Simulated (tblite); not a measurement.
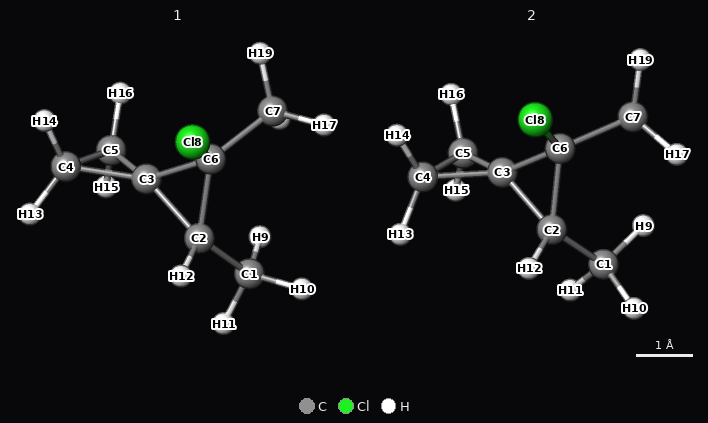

Two geometries of C$_{7}$H$_{11}$Cl, drawn at one scale. One is the start of a relaxation, the other its converged end. A ball-and-stick model, seen at a tilt.

Method: tblite, GFN2-xTB geometry optimisation, gas phase. 

Which geometry has the lower energy?

Structure 1 is the relaxed one. The largest moves after the best rigid fit, 0.72 Å, are those of H atoms. Largest moves by element: H 0.72 Å, Cl 0.48 Å, C 0.22 Å. Among the contacts that change: C–C 1.390 → 1.481 Å, C–C 1.422 → 1.477 Å, C–H 1.118 → 1.080 Å, C–C 1.453 → 1.487 Å. Bond angles that change, for instance: C–C–C 122.6° → 138.2°, C–C–C 111.9° → 123.1°, C–C–H 111.7° → 118.2°. Groups turn about C–C by about 35°, C–C by about 25°. The energy falls by 0.892 eV in 95 geometry steps. The run took 0.59 s on 1 thread of Intel(R) Xeon(R) 6975P-C, with other jobs on the host.
